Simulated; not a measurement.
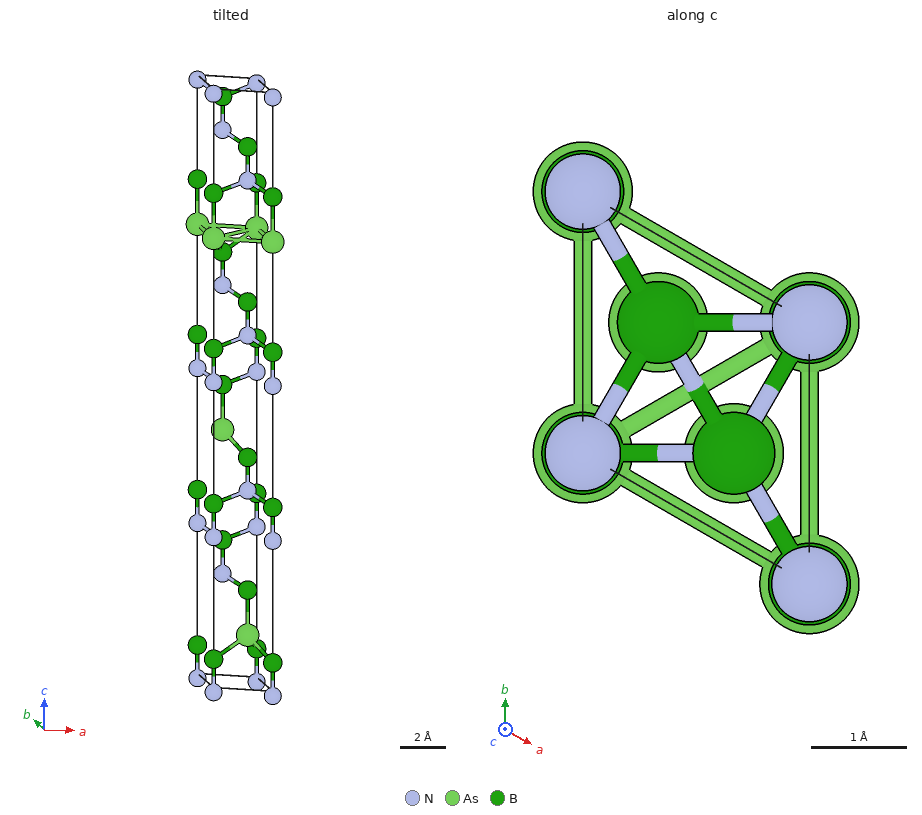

Ball-and-stick representation of a periodic structure, projected slightly off an axis and along the c axis. The wireframe shows the conventional unit cell.

B4AsN3, space group R3m (No. 160), a = 2.754 Å, b = 2.754 Å, c = 27.750 Å, α = 90.00°, β = 90.00°, γ = 120.00°. The cell started as a structure type filled with these elements by a generator (whether the compound takes this form wasn't checked). Earlier steps of the study, as a rule a relaxation of our own, may have changed the cell and positions, so they can lie some per cent off the listed ones. It went into a calculation with the program.

This one geometry was computed with an electronic-structure code (DFT, plane waves, PAW) at three levels of theory: PBE with spin-orbit coupling, r2SCAN and PBE. It was relaxed beforehand with r2SCAN.

Question: Which level gives the highest pressure at this volume, and what does that say about its equilibrium volume?

Answer: Highest: PBE with spin-orbit coupling (3.5 GPa) and PBE (3.5 GPa), which points to the largest equilibrium volume. Lowest, with the smallest volume: r2SCAN (0.0 GPa). Levels within 0.5 GPa of each other can't be told apart.

Question: How does the band gap change with the level of theory?

Answer: All levels give a metal, though semilocal functionals underestimate gaps and can close a small one.

Question: Collect the results in a table.

Answer:
| level | cutoff (eV) | k-mesh of the run's cell | gap (eV) | pressure (GPa) |
| --- | --- | --- | --- | --- |
| PBE with spin-orbit coupling | 420 | 10×10×10 | metal | 3.5 |
| r2SCAN | 500 | 10×10×10 | metal | 0.0 |
| PBE | 420 | 10×10×10 | metal | 3.5 |

Gaps are taken on the k-mesh, the band path or extra points of each run.

Run times: 3 timed runs behind this (inputs of 8 atoms) took 12 to 76 s of wall time each, on 4 threads of AMD EPYC (Zen 3). For example: PBE band structure, 12 s; r2SCAN single point, 21 s. Launch command: `dft run input.yaml --threads 4 --pin off --max-ram 6451MiB --backend cpu --events-out ev --progress --plain --runs-dir out`. The times give a sense of scale, and aren't a controlled comparison. The hosts were shared, and the program was a development build.
